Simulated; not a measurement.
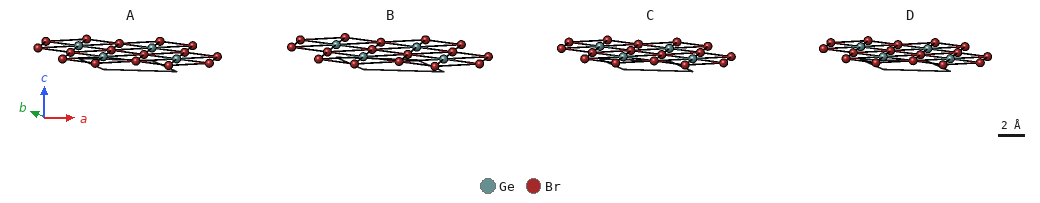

4 geometries from one relaxation of a free-standing layer of GeBr2 (a generated structure, set up in P6/mmm) (coarse preliminary run), in shuffled order. A ball-and-stick model of the cell of the calculation, outlined in the plane, without the vacuum, seen slightly off an axis.

All numbers below come from DFT PBE, scalar-relativistic, plane waves, PAW. Set-up: plane-wave cutoff 420 eV; k-point mesh 3 × 3 × 1; occupations gaussian; smearing width 0.1 eV; no spin polarisation; cell and atoms relaxed; force threshold 0.04 eV/Å; at most 70 steps.

Q: Order the frames from highest to lowest energy.

A: B, A, C, D. They are steps 0, 2, 3, 7, at +1.524 eV per cell of the calculation, +0.463 eV per cell of the calculation, +76.7 meV per cell of the calculation relative to the last. The atoms keep their places relative to the cell and the layer's centre (all moves are under 0.005 Å). In the plane the drawn cell goes a 6.361 → 5.305 Å (−16.6 %), b 6.361 → 5.305 Å (−16.6 %). Among the contacts that change: Br–Ge 3.673 → 3.063 Å, Br–Br 3.673 → 3.063 Å. Over 6 accepted moves (7 points after the start) the energy falls by 1.524 eV per cell of the calculation. All forces vanish by symmetry, so only the cell relaxes. At 1 point the geometry stayed and the basis and grid were re-selected for the new cell (energy shift of 2.2 meV per cell of the calculation at most each time). The program noted that it reset the height of the cell. The run took 32 s on 1 thread of Arm Neoverse V2 (shared host), peak memory 0.69 GiB.
